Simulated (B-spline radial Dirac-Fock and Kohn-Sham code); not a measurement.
Atomic Th. Method: Dirac partial waves in the static Dirac–Fock field with Furness–McCarthy exchange, no polarisation or absorption (computed with a radial B-spline solver).

Before looking at the plot, say what to expect. Its caption: Differential cross section for elastic electron scattering against angle at 1.00 keV and 10.0 keV, computed at the marked angles.

At 1.00 keV the cross section is 489 bohr²/sr at 0°, 0.16 at 90° and 1.2 at 180°, with minima near 60°, 100° and 150°; the integral is 16.9 bohr². At 10.0 keV the cross section is 933 bohr²/sr at 0°, 0.0082 at 90° and 0.020 at 180°, with a minimum near 110°; the integral is 4.82 bohr².

The computed plot:

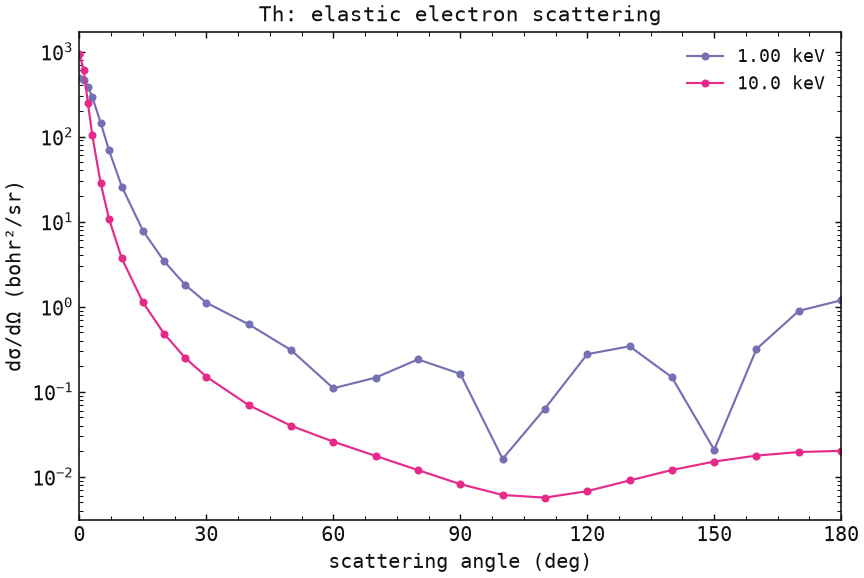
